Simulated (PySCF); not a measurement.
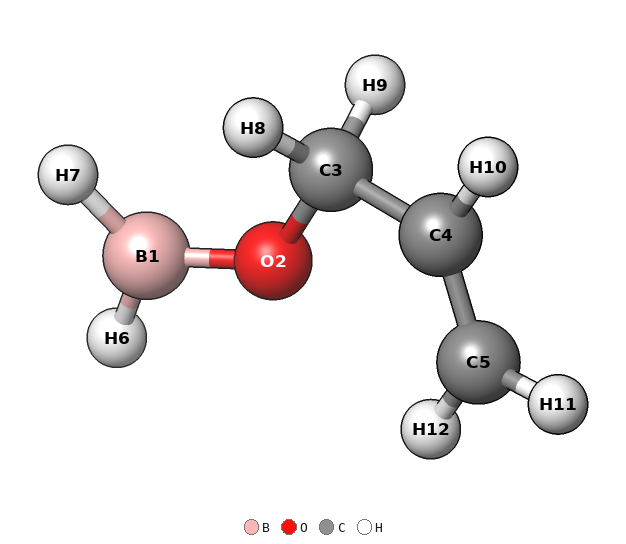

Geometry: a distorted geometry made from a computed GFN2-xTB structure, not a minimum. Electric field gradients from the ground-state density, B3LYP/pcJ-1 (PySCF 2.14.0), non-relativistic apart from any core potentials.

Give the largest field-gradient component, the quadrupole coupling constant and the asymmetry for 11B at B1 (Q = 40.59 mb), 17O at O2 (Q = −25.6 mb), 2H at H6 (Q = 2.86 mb), 2H at H7 (Q = 2.86 mb), 2H at H8 (Q = 2.86 mb), 2H at H9 (Q = 2.86 mb).

```tsv
atom	V_zz (a.u.)	e²qQ/h (MHz)	η
B1	0.443	4.23	0.36
O2	1.413	−8.50	0.43
H6	0.231	0.155	0.06
H7	0.218	0.146	0.04
H8	0.270	0.182	0.10
H9	0.271	0.182	0.09
```

Timing: the B3LYP/pcJ-1 indirect spin-spin coupling run behind this (12 atoms in its input) took 17 s (wall time) on one thread (processor not recorded).
